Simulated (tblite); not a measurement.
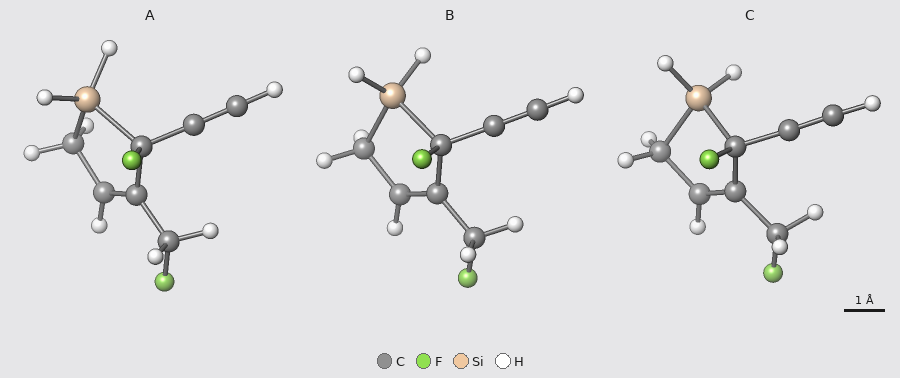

3 geometries from one relaxation of C7H8F2Si, in shuffled order. A ball-and-stick model, seen at a tilt.

All numbers below come from GFN2-xTB geometry optimisation, gas phase (tblite 0.8.0). 

Order the frames from highest to lowest energy.

C, B, A. They are steps 0, 54, 92, at +13.6 kcal/mol, +0.77 kcal/mol relative to the last. Over 92 geometry steps the energy falls by 13.6 kcal/mol. The atom that moves furthest after the best rigid fit is an H atom (1.31 Å). Largest moves by element: H 1.31 Å, C 0.73 Å, F 0.59 Å, Si 0.46 Å. Some distances before and after: C–Si 1.864 → 1.945 Å, C–H 1.128 → 1.080 Å, C–C 1.284 → 1.325 Å, C–C 1.477 → 1.512 Å. Among the angles between lasting bonds that change: F–C–H 115.7° → 107.0°, Si–C–H 105.4° → 114.0°, C–C–H 103.4° → 110.8°. Among other motions, torsion angles change about C–Si by about 45°, C–Si by about 40°, C–C by about 35°. Cost: 1.2 s on 1 thread of Intel(R) Xeon(R) Processor @ 2.70GHz, on a shared host.
